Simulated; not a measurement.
CuPS

Input

```
crystal:
  periodic: [false, false, false]
  atoms:
    - symbol: Cu
      position_ang: [-0.342418, 1.246080, 0.879215]
    - symbol: P
      position_ang: [0.824055, 0.438581, -0.778701]
    - symbol: S
      position_ang: [-0.266456, -0.923602, -1.674914]
basis:
  gaussian: {orbitals: def2-TZVPD}
hamiltonian: {xc: {name: PBE0}}
output: {forces: true, orbitals: {seedname: orbitals}}
```

Run with:

```sh
dft run input.yaml --threads 1 --pin off --max-ram 2610MiB --events-out events.jsonl --progress --plain --runs-dir runs
```

Geometry: PBE-D3(BJ)/def2-SVP.

Theory: isolated molecule in a Gaussian basis; Kohn-Sham density functional theory, functional PBE0.

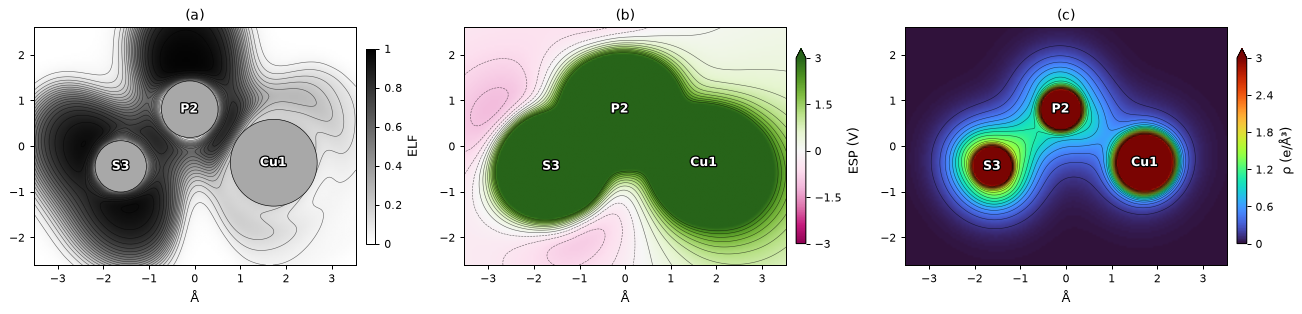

Figure 1. (a) ELF; (b) molecular electrostatic potential; (c) total electron density on the molecular plane. Grey discs cover the atomic cores in the ELF map.

**What do the fields say about this system?**

- The section cuts through Cu, P and S sites.
- P–S (1.96 Å): ρ at the midpoint is about 1.1 e/Å³; the ELF peaks at about 0.85 between the atoms: a covalent bond.
- Cu–P (2.18 Å): ρ is about 0.64 e/Å³ halfway; the ELF peaks at about 0.85 between the atoms.
- The ELF also peaks beside S3, away from the bonds: lone-pair regions.
- In this plane, outside the dense part of the molecule, the potential is most negative (−1.1 V) near S3.

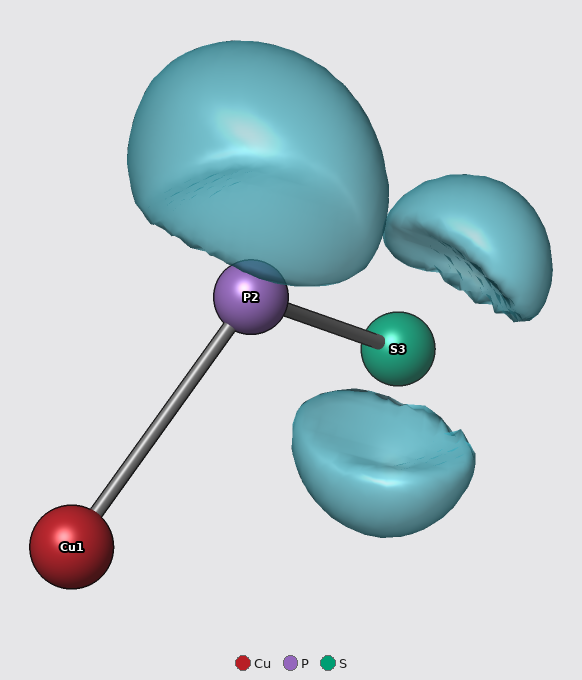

Figure 2. Isosurface of the electron localisation function at 0.9 (cyan), seen at an oblique angle. Core shells and regions of very low density are left out.

**What do the ELF domains correspond to?**

At this value the surface marks out one lobe on P, pointing away from the bonds (lone pairs) and two lobes on S, pointing away from the bonds (lone pairs, which may merge into one lobe).

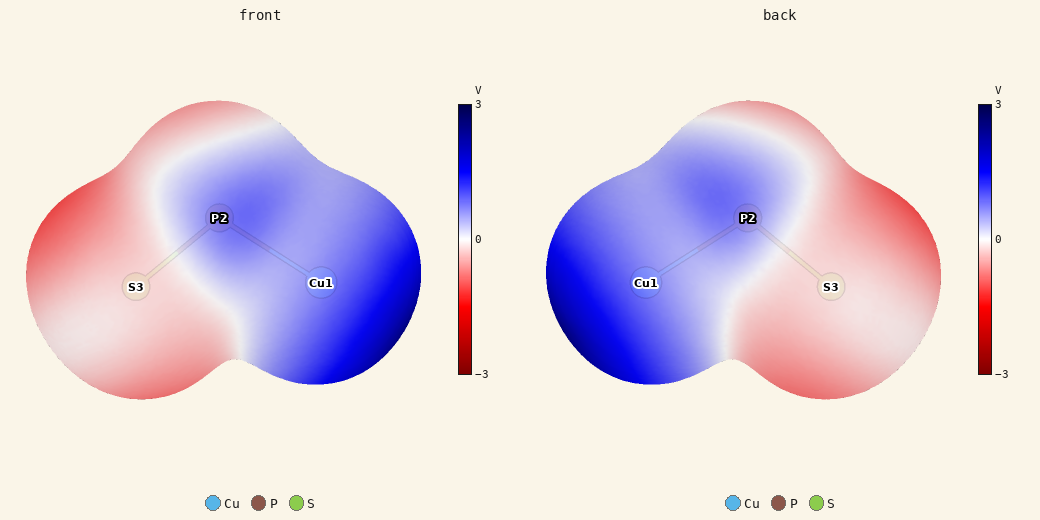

Figure 3. The molecular electrostatic potential painted on the density surface at 0.002 e/bohr³, seen from the front and from behind; the colour scale runs from red (negative) to blue (positive).

**Where is the surface potential most negative and most positive?**

The most negative region (about −1.0 V) lies over S3, the most positive (about +2.5 V) over Cu1.

**How polar is the molecule by this calculation?**

Its dipole moment is 3.32 D.

Timing: the run behind this (3 atoms in its input) took 14 s (wall time) on one thread of Intel Xeon at 2.5 GHz (Skylake/Cascade Lake). The host was shared with other jobs. The program was a development build.
